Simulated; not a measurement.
# C2H7FSi: what the fields show

The calculation's input:

```
crystal:
  periodic: [false, false, false]
  atoms:
    - {symbol: Si, position_ang: [0.786050, -0.178334, -0.220181]}
    - {symbol: F, position_ang: [0.361114, 0.430428, -2.121323]}
    - {symbol: H, position_ang: [1.363118, 0.054819, -1.809460]}
    - {symbol: C, position_ang: [0.247699, 1.327007, 0.761280]}
    - {symbol: C, position_ang: [-0.576263, -1.438115, 0.056420]}
    - {symbol: H, position_ang: [0.319971, 1.102145, 1.831700]}
    - {symbol: H, position_ang: [0.873528, 2.197302, 0.559054]}
    - {symbol: H, position_ang: [-0.796037, 1.578508, 0.547634]}
    - {symbol: H, position_ang: [-0.577409, -1.745107, 1.108292]}
    - {symbol: H, position_ang: [-0.446861, -2.331573, -0.555416]}
    - {symbol: H, position_ang: [-1.554908, -0.996981, -0.157998]}
basis:
  gaussian: {orbitals: def2-TZVPP}
hamiltonian: {xc: pbe0, dispersion: d4}
output: {orbitals: {seedname: orbitals}}
```

Command:

```sh
dft run in.yaml --threads 4 --pin off --events-out ev --progress --plain --max-ram 9574MiB
```

A transition-state structure; geometry: PBE0-D4/def2-TZVP.

These are results of RKS PBE0-D4/def2-TZVPP, not measurements.

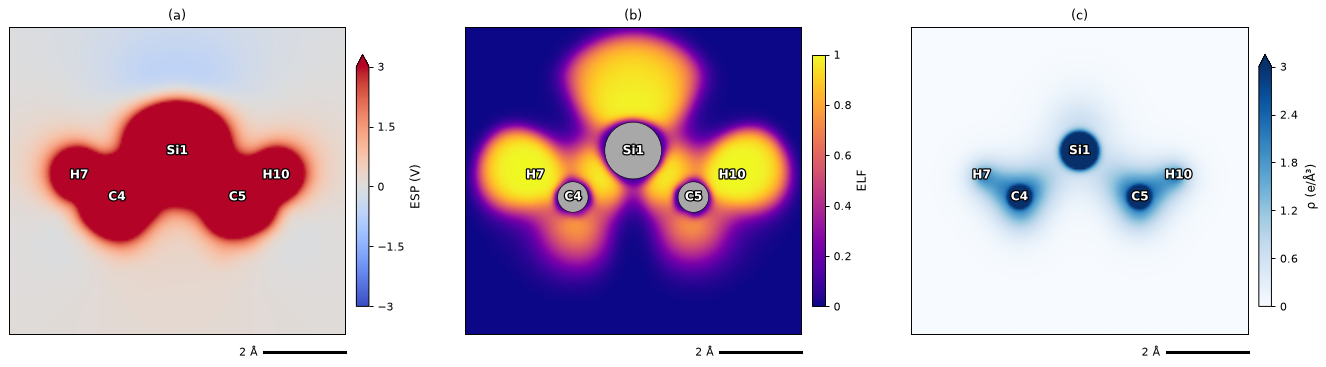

Figure 1. (a) molecular electrostatic potential; (b) ELF; (c) total electron density on the plane of atoms C4, Si1 and C5. Grey discs cover the atomic cores in the ELF map.

**Read the bonding off the picture.**

The plane passes through Si, C and H nuclei. C–Si (1.88 Å): the density is about 0.96 e/Å³ at the midpoint; the ELF peaks at about 0.95 between the atoms, as expected for localised, covalent bonding. C–H (1.09 Å): ρ is about 2 e/Å³ halfway; the ELF climbs to about 1 towards the hydrogen, as it does in any bond to H: an ordinary covalent bond to hydrogen. In this plane, outside the dense part of the molecule, the potential is most negative (−0.6 V) near H3, which lies off the plane.

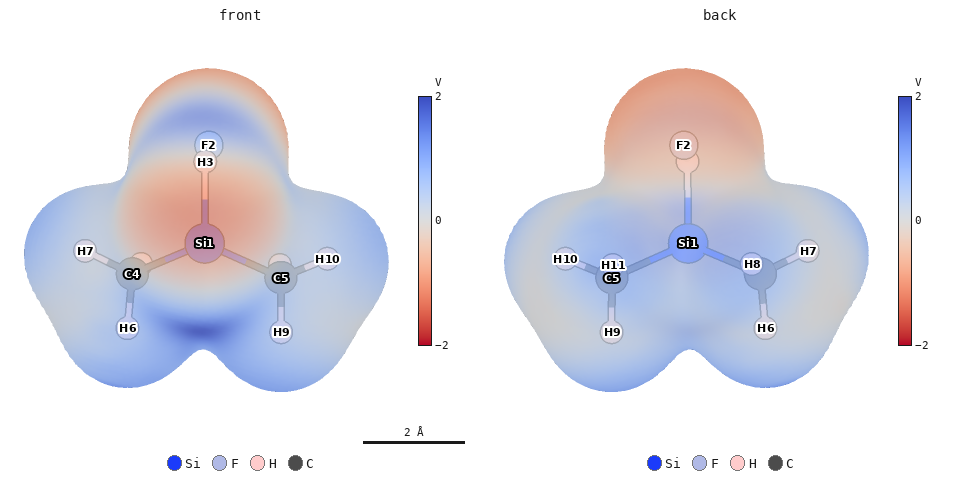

Figure 2. The electrostatic potential painted on the density surface at 0.002 e/bohr³, seen from the front and from behind; red is negative and blue positive.

**Which sites attract a positive test charge, and which a negative one?**

A positive charge is drawn to the negative regions and a negative charge to the positive ones. The most negative region (about −1.0 V) lies over H3, the most positive (about +1.7 V) over Si1.

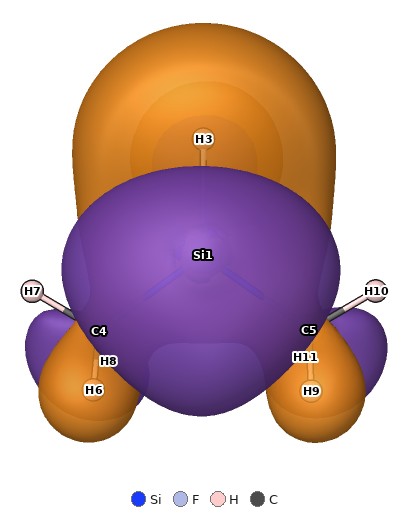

Figure 3. The LUMO at ±0.05 Å⁻³ᐟ² (orange and purple are the two phases), seen at a tilt.

**What is the character of this orbital?**

Its weight (Hirshfeld) is mainly on Si1 (about 55 %), F2 (about 15 %) and H3 (about 10 %). Its energy is −1.24 eV.

Run time: a run of the PBE0-D4/def2-TZVPP calculation behind this (11 atoms in its input) needed 2.4 s of wall time on 4 threads of Arm Neoverse V1. The host was shared, so the time is rough. The program was a development build.
